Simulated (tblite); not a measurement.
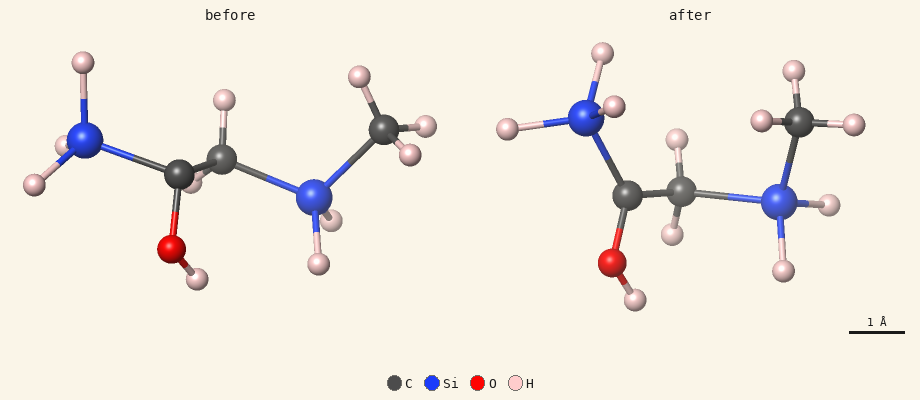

The structure of C₃H₁₁OSi₂ (multiplicity 2) before (left) and after (right) a relaxation, at one scale.

The picture is a ball-and-stick view, seen face on.

Method: tblite 0.8.0, GFN2-xTB geometry optimisation, gas phase. 

What changed between the two?

Answer. After 180 geometry steps the energy has fallen by 0.911 eV. An H atom moves most after the best rigid fit: 2.77 Å. Largest moves by element: H 2.77 Å, C 0.99 Å, Si 0.90 Å, O 0.76 Å. Among the contacts that change: C–Si 1.840 → 1.932 Å, C–C 1.517 → 1.473 Å, C–H 1.119 → 1.086 Å, C–O 1.407 → 1.373 Å. Among the angles between lasting bonds that change: C–C–Si 107.6° → 126.6°, O–C–Si 105.1° → 115.6°, H–C–H 113.6° → 107.4°. Among other motions, groups turn about C–Si by about 65°, C–Si by about 30°. The run took 1.4 s on 1 thread of Arm Neoverse V1, on a shared host.
